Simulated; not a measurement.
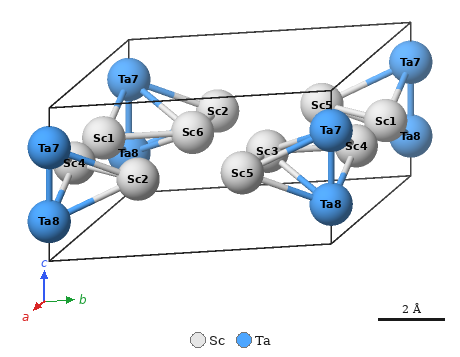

Starting structure of a crystal of Sc3Ta (a generated structure, set up in P6/mmm). A ball-and-stick model of the cell of the calculation, seen slightly off an axis.

Theory: DFT PBE, scalar-relativistic, plane waves, PAW.

The input:
```yaml
crystal:
  lattice:
    - [8.8958568295, 0.0, 0.0]
    - [-4.4479284147, 7.7040380028, 0.0]
    - [0.0, 0.0, 4.8375614648]
  atoms:
    - { symbol: Sc, position: [0.314958479, 0.0, 0.5] }
    - { symbol: Sc, position: [0.0, 0.314958479, 0.5] }
    - { symbol: Sc, position: [0.685041521, 0.685041521, 0.5] }
    - { symbol: Sc, position: [0.685041521, 0.0, 0.5] }
    - { symbol: Sc, position: [0.0, 0.685041521, 0.5] }
    - { symbol: Sc, position: [0.314958479, 0.314958479, 0.5] }
    - { symbol: Ta, position: [0.0, 0.0, 0.7406821517] }
    - { symbol: Ta, position: [0.0, 0.0, 0.2593178483] }
basis:
  ecutwfc: 420
kpoints:
  mp_grid: { grid: [6, 6, 8] }
hamiltonian:
  xc: pbe
scf:
  occupations: { method: gaussian, width: 0.1 }
output:
  forces: true
  stress: true
  eigenvalues: true
relax:
  adjacent_minimum: "off"
  f_tol: 0.01
  max_steps: 80
  cell: { stress_tol: 0.05 }
```

Run as
```bash
dft run input.yaml --threads 1 --pin off --max-ram 2560MiB --backend cpu --events-out ev --progress --plain --runs-dir out
```

What does the optimiser find from here?

Answer. The largest moves relative to the cell, 0.009 Å, are those of Sc1, Sc2, Sc3, Sc4, Sc5 and Sc6. Sc4 goes along +a. Largest moves by element: Sc 0.009 Å, Ta 0.005 Å. Cell: a = b 8.896 → 8.883 Å (−0.1 %), c 4.838 → 4.936 Å (+2.0 %). Volume +1.7 %. Among the contacts that change: Ta7–Ta8 2.509 → 2.569 Å, Ta7–Ta8 (another image) 2.329 → 2.367 Å, Sc1–Sc5 2.802 → 2.789 Å, Sc1–Sc4 3.292 → 3.305 Å. The space group stays P6/mmm (No. 191). The energy falls by 2.9 meV per atom in 4 accepted moves (5 points after the start). The largest force component goes from 0.15 to 0.0053 eV/Å. Pressure: 0.44 GPa at the start and 0.00 GPa at the end. At 1 point the geometry stayed and the basis and grid were re-selected for the new cell (energy shift of 0.1 meV per atom at most each time).

The structure at the end:

```xyz
8
Lattice="8.8831 0.0000 0.0000 -4.4416 7.6930 0.0000 0.0000 0.0000 4.9360" Properties=species:S:1:pos:R:3 pbc="T T T"
Sc   -1.6523    7.6930    2.4680
Sc   -1.3946    2.4155    2.4680
Sc    3.0470    5.2775    2.4680
Sc    1.6523    7.6930    2.4680
Sc    5.8362    5.2775    2.4680
Sc    1.3946    2.4155    2.4680
Ta    4.4416    7.6930    3.6513
Ta    4.4416    7.6930    1.2847
```

The end point in the same view:

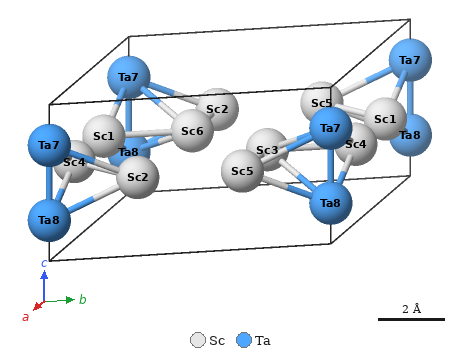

Timing: the PBE cell relaxation behind this (8 atoms in its input) needed 6.3 min of wall time on one thread of Intel Xeon at 2.7 GHz, with a peak memory of 0.87 GiB. The host was shared, so the time is rough. The program was a development build.
